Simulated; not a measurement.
## Run report: SiPNH$_{6}$S, molecular dynamics (part 1 of 3)

System: SiPNH$_{6}$S.
Method: RKS PBE/def2-mTZVP.

It belongs to a series of runs on one base structure; here: dynamics from the highest image of the converged band. Figures and captions count atoms from 1; the log counts them from 0 in places.

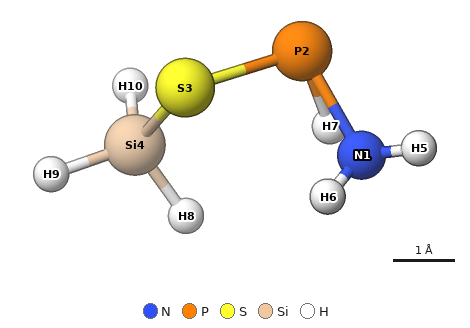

**Figure 1.** The starting structure (ball-and-stick view, seen at a tilt; atoms are numbered from 1 in the order of the input). Bond lengths as drawn: H–N 1.02 Å, H–P 1.61 Å, H–Si 1.49 to 1.50 Å, N–P 1.98 Å, P–S 2.15 Å and S–Si 2.17 Å.

## The input
```yaml
crystal:
  periodic: [false, false, false]
  atoms:
    - { symbol: "N", position_ang: [0.610727, 1.666654, -1.046158] }
    - { symbol: P, position_ang: [-1.180094, 1.296006, -0.284827] }
    - { symbol: S, position_ang: [-0.600056, 0.350228, 1.551467] }
    - { symbol: Si, position_ang: [-0.221063, -1.671036, 0.854589] }
    - { symbol: H, position_ang: [0.687927, 2.600677, -1.459403] }
    - { symbol: H, position_ang: [1.344118, 1.479566, -0.358446] }
    - { symbol: H, position_ang: [-0.182756, 0.65345, -1.379857] }
    - { symbol: H, position_ang: [0.878359, -1.678627, -0.161773] }
    - { symbol: H, position_ang: [0.197244, -2.486515, 2.040526] }
    - { symbol: H, position_ang: [-1.451205, -2.261604, 0.246682] }
basis:
  gaussian: { orbitals: def2-mTZVP }
hamiltonian:
  xc: pbe
md:
  timestep: 0.5
  n_steps: 200
  ensemble: nve
  temperature: 100.0
  initial_velocities: maxwell_boltzmann
  seed: 6772
```

Machine: 2 threads of Arm Neoverse V1, 24 GiB of memory available, shared host.

Run as:
```bash
dft run input.yaml --threads 2 --pin off --max-ram 3072MiB --backend cpu --events-out ev --progress --plain --runs-dir out
```

## Log
```
Engine: dft, aarch64-unknown-linux-gnu
Functional definition: PBE
  parameter kappa = 0.804
  parameter beta = 0.06672455060314922
  exchange = pbe_x(kappa = kappa, mu = beta*pi^2/3)
  correlation = pbe_c(beta = beta)
1063 factors; their error is unknown
mean field evaluation 1: about -29564.3903 eV, gradient 6.9e1 eV
mean field evaluation 2: about -29513.0732 eV, gradient 1.4e2 eV
mean field evaluation 4: about -29572.7887 eV, gradient 1.8e1 eV
mean field evaluation 8: about -29573.8733 eV, gradient 2.3e-1 eV
mean field evaluation 16: about -29573.8480 eV, gradient 7.3e-4 eV
mean field -29573.84796677 eV, -1086.8188669046 hartree, gradient 6.9e-5 eV, S^2 0.000000; 0 other end points of the search recorded, 0 dependent functions left out
the calculation of the forces begins
reference -29573.84800797 eV, -1086.8188684189 hartree; 29, 29 occupied and 74, 74 virtual orbitals, 1063 factors
md step     0: t =     0.00 fs  T =   100.0 K  F+E_penalty+E_count = -29573.84796677 eV  E_kin = 0.103408 eV  conserved = -29573.74455877 eV  (29 SCF iters)
these checks for a lower state are left out or cut short: starts, cluster_reference, orbital_swaps, neighbouring_geometries, increment
1063 factors; their error is unknown
mean field -29573.84692292 eV, -1086.8188285438 hartree, gradient 1.2e-5 eV, S^2 0.000000; 0 other end points of the search recorded, 0 dependent functions left out
the calculation of the forces begins
reference -29573.84696414 eV, -1086.8188300586 hartree; 29, 29 occupied and 74, 74 virtual orbitals, 1063 factors
md step     1: t =     0.50 fs  T =    99.0 K  F+E_penalty+E_count = -29573.84692292 eV  E_kin = 0.102372 eV  conserved = -29573.74455123 eV  (31 SCF iters)
[... from here on the SCF iterations and repeated set-up lines of each step are left out, up to the last step ...]
md step     2: t =     1.00 fs  T =    96.1 K  F+E_penalty+E_count = -29573.84392811 eV  E_kin = 0.099403 eV  conserved = -29573.74452523 eV  (31 SCF iters)
md step     3: t =     1.50 fs  T =    91.8 K  F+E_penalty+E_count = -29573.83940048 eV  E_kin = 0.094916 eV  conserved = -29573.74448425 eV  (31 SCF iters)
md step     4: t =     2.00 fs  T =    86.6 K  F+E_penalty+E_count = -29573.83399315 eV  E_kin = 0.089559 eV  conserved = -29573.74443438 eV  (31 SCF iters)
md step     5: t =     2.50 fs  T =    81.3 K  F+E_penalty+E_count = -29573.82849805 eV  E_kin = 0.084115 eV  conserved = -29573.74438303 eV  (31 SCF iters)
md step     6: t =     3.00 fs  T =    76.8 K  F+E_penalty+E_count = -29573.82372917 eV  E_kin = 0.079392 eV  conserved = -29573.74433732 eV  (31 SCF iters)
md step     7: t =     3.50 fs  T =    73.6 K  F+E_penalty+E_count = -29573.82041184 eV  E_kin = 0.076110 eV  conserved = -29573.74430223 eV  (31 SCF iters)
md step     8: t =     4.00 fs  T =    72.4 K  F+E_penalty+E_count = -29573.81910502 eV  E_kin = 0.074825 eV  conserved = -29573.74427959 eV  (31 SCF iters)
md step     9: t =     4.50 fs  T =    73.4 K  F+E_penalty+E_count = -29573.82017554 eV  E_kin = 0.075909 eV  conserved = -29573.74426692 eV  (31 SCF iters)
md step    10: t =     5.00 fs  T =    77.0 K  F+E_penalty+E_count = -29573.82383345 eV  E_kin = 0.079575 eV  conserved = -29573.74425895 eV  (31 SCF iters)
md step    11: t =     5.50 fs  T =    83.1 K  F+E_penalty+E_count = -29573.83021673 eV  E_kin = 0.085968 eV  conserved = -29573.74424843 eV  (31 SCF iters)
md step    12: t =     6.00 fs  T =    92.1 K  F+E_penalty+E_count = -29573.83950576 eV  E_kin = 0.095277 eV  conserved = -29573.74422832 eV  (31 SCF iters)
md step    13: t =     6.50 fs  T =   104.3 K  F+E_penalty+E_count = -29573.85203698 eV  E_kin = 0.107843 eV  conserved = -29573.74419372 eV  (31 SCF iters)
md step    14: t =     7.00 fs  T =   120.1 K  F+E_penalty+E_count = -29573.86838498 eV  E_kin = 0.124241 eV  conserved = -29573.74414412 eV  (30 SCF iters)
md step    15: t =     7.50 fs  T =   140.5 K  F+E_penalty+E_count = -29573.88938261 eV  E_kin = 0.145297 eV  conserved = -29573.74408549 eV  (30 SCF iters)
md step    16: t =     8.00 fs  T =   166.3 K  F+E_penalty+E_count = -29573.91604733 eV  E_kin = 0.172014 eV  conserved = -29573.74403291 eV  (30 SCF iters)
md step    17: t =     8.50 fs  T =   198.6 K  F+E_penalty+E_count = -29573.94937597 eV  E_kin = 0.205361 eV  conserved = -29573.74401463 eV  (29 SCF iters)
md step    18: t =     9.00 fs  T =   237.8 K  F+E_penalty+E_count = -29573.98996109 eV  E_kin = 0.245888 eV  conserved = -29573.74407289 eV  (30 SCF iters)
md step    19: t =     9.50 fs  T =   283.5 K  F+E_penalty+E_count = -29574.03741766 eV  E_kin = 0.293159 eV  conserved = -29573.74425891 eV  (29 SCF iters)
md step    20: t =    10.00 fs  T =   333.7 K  F+E_penalty+E_count = -29574.08972635 eV  E_kin = 0.345123 eV  conserved = -29573.74460333 eV  (29 SCF iters)
md step    21: t =    10.50 fs  T =   384.7 K  F+E_penalty+E_count = -29574.14291720 eV  E_kin = 0.397861 eV  conserved = -29573.74505574 eV  (29 SCF iters)
md step    22: t =    11.00 fs  T =   431.8 K  F+E_penalty+E_count = -29574.19194937 eV  E_kin = 0.446539 eV  conserved = -29573.74541008 eV  (29 SCF iters)
md step    23: t =    11.50 fs  T =   472.3 K  F+E_penalty+E_count = -29574.23370510 eV  E_kin = 0.488381 eV  conserved = -29573.74532441 eV  (29 SCF iters)
md step    24: t =    12.00 fs  T =   509.6 K  F+E_penalty+E_count = -29574.27153119 eV  E_kin = 0.526934 eV  conserved = -29573.74459700 eV  (29 SCF iters)
md step    25: t =    12.50 fs  T =   554.8 K  F+E_penalty+E_count = -29574.31730375 eV  E_kin = 0.573687 eV  conserved = -29573.74361675 eV  (30 SCF iters)
md step    26: t =    13.00 fs  T =   620.7 K  F+E_penalty+E_count = -29574.38525482 eV  E_kin = 0.641895 eV  conserved = -29573.74336020 eV  (30 SCF iters)
md step    27: t =    13.50 fs  T =   709.9 K  F+E_penalty+E_count = -29574.47856334 eV  E_kin = 0.734106 eV  conserved = -29573.74445742 eV  (30 SCF iters)
md step    28: t =    14.00 fs  T =   807.5 K  F+E_penalty+E_count = -29574.58141213 eV  E_kin = 0.835066 eV  conserved = -29573.74634569 eV  (30 SCF iters)
md step    29: t =    14.50 fs  T =   889.0 K  F+E_penalty+E_count = -29574.66710774 eV  E_kin = 0.919289 eV  conserved = -29573.74781860 eV  (30 SCF iters)
md step    30: t =    15.00 fs  T =   934.8 K  F+E_penalty+E_count = -29574.71484514 eV  E_kin = 0.966656 eV  conserved = -29573.74818893 eV  (30 SCF iters)
md step    31: t =    15.50 fs  T =   940.0 K  F+E_penalty+E_count = -29574.71962101 eV  E_kin = 0.972016 eV  conserved = -29573.74760472 eV  (30 SCF iters)
md step    32: t =    16.00 fs  T =   912.8 K  F+E_penalty+E_count = -29574.69048669 eV  E_kin = 0.943896 eV  conserved = -29573.74659068 eV  (30 SCF iters)
md step    33: t =    16.50 fs  T =   867.9 K  F+E_penalty+E_count = -29574.64305252 eV  E_kin = 0.897448 eV  conserved = -29573.74560464 eV  (30 SCF iters)
md step    34: t =    17.00 fs  T =   819.8 K  F+E_penalty+E_count = -29574.59265673 eV  E_kin = 0.847771 eV  conserved = -29573.74488592 eV  (30 SCF iters)
md step    35: t =    17.50 fs  T =   779.6 K  F+E_penalty+E_count = -29574.55066105 eV  E_kin = 0.806178 eV  conserved = -29573.74448309 eV  (30 SCF iters)
md step    36: t =    18.00 fs  T =   753.6 K  F+E_penalty+E_count = -29574.52360386 eV  E_kin = 0.779271 eV  conserved = -29573.74433318 eV  (30 SCF iters)
md step    37: t =    18.50 fs  T =   744.3 K  F+E_penalty+E_count = -29574.51403360 eV  E_kin = 0.769686 eV  conserved = -29573.74434753 eV  (30 SCF iters)
md step    38: t =    19.00 fs  T =   751.7 K  F+E_penalty+E_count = -29574.52177088 eV  E_kin = 0.777303 eV  conserved = -29573.74446809 eV  (30 SCF iters)
md step    39: t =    19.50 fs  T =   773.7 K  F+E_penalty+E_count = -29574.54477444 eV  E_kin = 0.800092 eV  conserved = -29573.74468209 eV  (29 SCF iters)
md step    40: t =    20.00 fs  T =   806.9 K  F+E_penalty+E_count = -29574.57939120 eV  E_kin = 0.834386 eV  conserved = -29573.74500476 eV  (30 SCF iters)
md step    41: t =    20.50 fs  T =   845.9 K  F+E_penalty+E_count = -29574.62019757 eV  E_kin = 0.874743 eV  conserved = -29573.74545487 eV  (30 SCF iters)
md step    42: t =    21.00 fs  T =   883.7 K  F+E_penalty+E_count = -29574.65981039 eV  E_kin = 0.913788 eV  conserved = -29573.74602200 eV  (30 SCF iters)
md step    43: t =    21.50 fs  T =   911.5 K  F+E_penalty+E_count = -29574.68918371 eV  E_kin = 0.942562 eV  conserved = -29573.74662209 eV  (30 SCF iters)
md step    44: t =    22.00 fs  T =   920.6 K  F+E_penalty+E_count = -29574.69904635 eV  E_kin = 0.951987 eV  conserved = -29573.74705905 eV  (30 SCF iters)
md step    45: t =    22.50 fs  T =   905.1 K  F+E_penalty+E_count = -29574.68299948 eV  E_kin = 0.935958 eV  conserved = -29573.74704153 eV  (30 SCF iters)
md step    46: t =    23.00 fs  T =   866.0 K  F+E_penalty+E_count = -29574.64185716 eV  E_kin = 0.895514 eV  conserved = -29573.74634300 eV  (30 SCF iters)
md step    47: t =    23.50 fs  T =   813.9 K  F+E_penalty+E_count = -29574.58672566 eV  E_kin = 0.841628 eV  conserved = -29573.74509798 eV  (30 SCF iters)
md step    48: t =    24.00 fs  T =   766.5 K  F+E_penalty+E_count = -29574.53658715 eV  E_kin = 0.792628 eV  conserved = -29573.74395939 eV  (30 SCF iters)
md step    49: t =    24.50 fs  T =   739.6 K  F+E_penalty+E_count = -29574.50853777 eV  E_kin = 0.764824 eV  conserved = -29573.74371375 eV  (30 SCF iters)
md step    50: t =    25.00 fs  T =   736.8 K  F+E_penalty+E_count = -29574.50643039 eV  E_kin = 0.761886 eV  conserved = -29573.74454401 eV  (30 SCF iters)
md step    51: t =    25.50 fs  T =   746.9 K  F+E_penalty+E_count = -29574.51814980 eV  E_kin = 0.772322 eV  conserved = -29573.74582771 eV  (30 SCF iters)
md step    52: t =    26.00 fs  T =   752.0 K  F+E_penalty+E_count = -29574.52436199 eV  E_kin = 0.777609 eV  conserved = -29573.74675284 eV  (30 SCF iters)
md step    53: t =    26.50 fs  T =   738.3 K  F+E_penalty+E_count = -29574.51041942 eV  E_kin = 0.763474 eV  conserved = -29573.74694541 eV  (29 SCF iters)
md step    54: t =    27.00 fs  T =   701.9 K  F+E_penalty+E_count = -29574.47239371 eV  E_kin = 0.725872 eV  conserved = -29573.74652201 eV  (30 SCF iters)
md step    55: t =    27.50 fs  T =   648.0 K  F+E_penalty+E_count = -29574.41589268 eV  E_kin = 0.670094 eV  conserved = -29573.74579880 eV  (30 SCF iters)
md step    56: t =    28.00 fs  T =   586.5 K  F+E_penalty+E_count = -29574.35153320 eV  E_kin = 0.606480 eV  conserved = -29573.74505305 eV  (30 SCF iters)
md step    57: t =    28.50 fs  T =   528.2 K  F+E_penalty+E_count = -29574.29065815 eV  E_kin = 0.546210 eV  conserved = -29573.74444800 eV  (30 SCF iters)
md step    58: t =    29.00 fs  T =   482.2 K  F+E_penalty+E_count = -29574.24263689 eV  E_kin = 0.498582 eV  conserved = -29573.74405507 eV  (30 SCF iters)
md step    59: t =    29.50 fs  T =   454.2 K  F+E_penalty+E_count = -29574.21356505 eV  E_kin = 0.469665 eV  conserved = -29573.74390042 eV  (32 SCF iters)
md step    60: t =    30.00 fs  T =   446.5 K  F+E_penalty+E_count = -29574.20573080 eV  E_kin = 0.461732 eV  conserved = -29573.74399898 eV  (30 SCF iters)
md step    61: t =    30.50 fs  T =   457.4 K  F+E_penalty+E_count = -29574.21735577 eV  E_kin = 0.472992 eV  conserved = -29573.74436419 eV  (30 SCF iters)
md step    62: t =    31.00 fs  T =   481.1 K  F+E_penalty+E_count = -29574.24247459 eV  E_kin = 0.497487 eV  conserved = -29573.74498790 eV  (30 SCF iters)
md step    63: t =    31.50 fs  T =   508.2 K  F+E_penalty+E_count = -29574.27126344 eV  E_kin = 0.525474 eV  conserved = -29573.74578903 eV  (30 SCF iters)
md step    64: t =    32.00 fs  T =   527.1 K  F+E_penalty+E_count = -29574.29157924 eV  E_kin = 0.545034 eV  conserved = -29573.74654573 eV  (31 SCF iters)
md step    65: t =    32.50 fs  T =   527.8 K  F+E_penalty+E_count = -29574.29261618 eV  E_kin = 0.545738 eV  conserved = -29573.74687824 eV  (31 SCF iters)
md step    66: t =    33.00 fs  T =   507.0 K  F+E_penalty+E_count = -29574.27065993 eV  E_kin = 0.524246 eV  conserved = -29573.74641376 eV  (31 SCF iters)
md step    67: t =    33.50 fs  T =   472.9 K  F+E_penalty+E_count = -29574.23418902 eV  E_kin = 0.489003 eV  conserved = -29573.74518553 eV  (31 SCF iters)
md step    68: t =    34.00 fs  T =   443.5 K  F+E_penalty+E_count = -29574.20254325 eV  E_kin = 0.458611 eV  conserved = -29573.74393252 eV  (31 SCF iters)
md step    69: t =    34.50 fs  T =   436.0 K  F+E_penalty+E_count = -29574.19455792 eV  E_kin = 0.450895 eV  conserved = -29573.74366303 eV  (28 SCF iters)
md step    70: t =    35.00 fs  T =   453.9 K  F+E_penalty+E_count = -29574.21401117 eV  E_kin = 0.469377 eV  conserved = -29573.74463464 eV  (30 SCF iters)
md step    71: t =    35.50 fs  T =   483.5 K  F+E_penalty+E_count = -29574.24600827 eV  E_kin = 0.499954 eV  conserved = -29573.74605415 eV  (30 SCF iters)
md step    72: t =    36.00 fs  T =   504.2 K  F+E_penalty+E_count = -29574.26833034 eV  E_kin = 0.521388 eV  conserved = -29573.74694215 eV  (30 SCF iters)
md step    73: t =    36.50 fs  T =   501.9 K  F+E_penalty+E_count = -29574.26598167 eV  E_kin = 0.519036 eV  conserved = -29573.74694585 eV  (30 SCF iters)
md step    74: t =    37.00 fs  T =   474.7 K  F+E_penalty+E_count = -29574.23718914 eV  E_kin = 0.490881 eV  conserved = -29573.74630802 eV  (30 SCF iters)
md step    75: t =    37.50 fs  T =   430.4 K  F+E_penalty+E_count = -29574.19046775 eV  E_kin = 0.445030 eV  conserved = -29573.74543819 eV  (31 SCF iters)
md step    76: t =    38.00 fs  T =   381.0 K  F+E_penalty+E_count = -29574.13861981 eV  E_kin = 0.393986 eV  conserved = -29573.74463397 eV  (31 SCF iters)
md step    77: t =    38.50 fs  T =   338.4 K  F+E_penalty+E_count = -29574.09399409 eV  E_kin = 0.349959 eV  conserved = -29573.74403551 eV  (31 SCF iters)
md step    78: t =    39.00 fs  T =   311.7 K  F+E_penalty+E_count = -29574.06601252 eV  E_kin = 0.322328 eV  conserved = -29573.74368438 eV  (31 SCF iters)
md step    79: t =    39.50 fs  T =   306.2 K  F+E_penalty+E_count = -29574.06026899 eV  E_kin = 0.316683 eV  conserved = -29573.74358550 eV  (30 SCF iters)
md step    80: t =    40.00 fs  T =   323.6 K  F+E_penalty+E_count = -29574.07831593 eV  E_kin = 0.334577 eV  conserved = -29573.74373851 eV  (31 SCF iters)
md step    81: t =    40.50 fs  T =   361.2 K  F+E_penalty+E_count = -29574.11766281 eV  E_kin = 0.373527 eV  conserved = -29573.74413548 eV  (32 SCF iters)
md step    82: t =    41.00 fs  T =   413.2 K  F+E_penalty+E_count = -29574.17200988 eV  E_kin = 0.427280 eV  conserved = -29573.74472992 eV  (31 SCF iters)
md step    83: t =    41.50 fs  T =   470.7 K  F+E_penalty+E_count = -29574.23216874 eV  E_kin = 0.486781 eV  conserved = -29573.74538752 eV  (31 SCF iters)
md step    84: t =    42.00 fs  T =   524.6 K  F+E_penalty+E_count = -29574.28835132 eV  E_kin = 0.542497 eV  conserved = -29573.74585415 eV  (31 SCF iters)
md step    85: t =    42.50 fs  T =   568.9 K  F+E_penalty+E_count = -29574.33414812 eV  E_kin = 0.588326 eV  conserved = -29573.74582177 eV  (30 SCF iters)
md step    86: t =    43.00 fs  T =   605.2 K  F+E_penalty+E_count = -29574.37098112 eV  E_kin = 0.625811 eV  conserved = -29573.74517008 eV  (30 SCF iters)
md step    87: t =    43.50 fs  T =   643.2 K  F+E_penalty+E_count = -29574.40938580 eV  E_kin = 0.665115 eV  conserved = -29573.74427062 eV  (29 SCF iters)
md step    88: t =    44.00 fs  T =   695.4 K  F+E_penalty+E_count = -29574.46306614 eV  E_kin = 0.719143 eV  conserved = -29573.74392345 eV  (29 SCF iters)
md step    89: t =    44.50 fs  T =   766.4 K  F+E_penalty+E_count = -29574.53722599 eV  E_kin = 0.792547 eV  conserved = -29573.74467900 eV  (29 SCF iters)
md step    90: t =    45.00 fs  T =   845.8 K  F+E_penalty+E_count = -29574.62083788 eV  E_kin = 0.874617 eV  conserved = -29573.74622095 eV  (29 SCF iters)
md step    91: t =    45.50 fs  T =   912.4 K  F+E_penalty+E_count = -29574.69118950 eV  E_kin = 0.943532 eV  conserved = -29573.74765783 eV  (30 SCF iters)
md step    92: t =    46.00 fs  T =   946.2 K  F+E_penalty+E_count = -29574.72674291 eV  E_kin = 0.978416 eV  conserved = -29573.74832650 eV  (31 SCF iters)
md step    93: t =    46.50 fs  T =   937.1 K  F+E_penalty+E_count = -29574.71716953 eV  E_kin = 0.969024 eV  conserved = -29573.74814564 eV  (31 SCF iters)
md step    94: t =    47.00 fs  T =   887.5 K  F+E_penalty+E_count = -29574.66510113 eV  E_kin = 0.917701 eV  conserved = -29573.74740025 eV  (31 SCF iters)
md step    95: t =    47.50 fs  T =   808.2 K  F+E_penalty+E_count = -29574.58217843 eV  E_kin = 0.835752 eV  conserved = -29573.74642632 eV  (31 SCF iters)
md step    96: t =    48.00 fs  T =   714.1 K  F+E_penalty+E_count = -29574.48393437 eV  E_kin = 0.738470 eV  conserved = -29573.74546403 eV  (31 SCF iters)
md step    97: t =    48.50 fs  T =   620.1 K  F+E_penalty+E_count = -29574.38590355 eV  E_kin = 0.641250 eV  conserved = -29573.74465381 eV  (31 SCF iters)
md step    98: t =    49.00 fs  T =   538.8 K  F+E_penalty+E_count = -29574.30122650 eV  E_kin = 0.557148 eV  conserved = -29573.74407859 eV  (30 SCF iters)
md step    99: t =    49.50 fs  T =   479.1 K  F+E_penalty+E_count = -29574.23921013 eV  E_kin = 0.495413 eV  conserved = -29573.74379725 eV  (30 SCF iters)
md step   100: t =    50.00 fs  T =   445.3 K  F+E_penalty+E_count = -29574.20437210 eV  E_kin = 0.460521 eV  conserved = -29573.74385135 eV  (30 SCF iters)
md step   101: t =    50.50 fs  T =   436.7 K  F+E_penalty+E_count = -29574.19587163 eV  E_kin = 0.451628 eV  conserved = -29573.74424407 eV  (31 SCF iters)
md step   102: t =    51.00 fs  T =   447.5 K  F+E_penalty+E_count = -29574.20765031 eV  E_kin = 0.462757 eV  conserved = -29573.74489282 eV  (31 SCF iters)
md step   103: t =    51.50 fs  T =   468.4 K  F+E_penalty+E_count = -29574.22997125 eV  E_kin = 0.484396 eV  conserved = -29573.74557528 eV  (31 SCF iters)
md step   104: t =    52.00 fs  T =   490.4 K  F+E_penalty+E_count = -29574.25305503 eV  E_kin = 0.507122 eV  conserved = -29573.74593333 eV  (31 SCF iters)
md step   105: t =    52.50 fs  T =   509.5 K  F+E_penalty+E_count = -29574.27249619 eV  E_kin = 0.526849 eV  conserved = -29573.74564755 eV  (31 SCF iters)
md step   106: t =    53.00 fs  T =   530.7 K  F+E_penalty+E_count = -29574.29361572 eV  E_kin = 0.548818 eV  conserved = -29573.74479795 eV  (31 SCF iters)
md step   107: t =    53.50 fs  T =   566.2 K  F+E_penalty+E_count = -29574.32958492 eV  E_kin = 0.585511 eV  conserved = -29573.74407351 eV  (31 SCF iters)
```

Run time: the PBE/def2-mTZVP dynamics run behind this (10 atoms in its input) took 6.7 min of wall time on 2 threads of Arm Neoverse V1. The machine was shared with other jobs. The program was a development build.
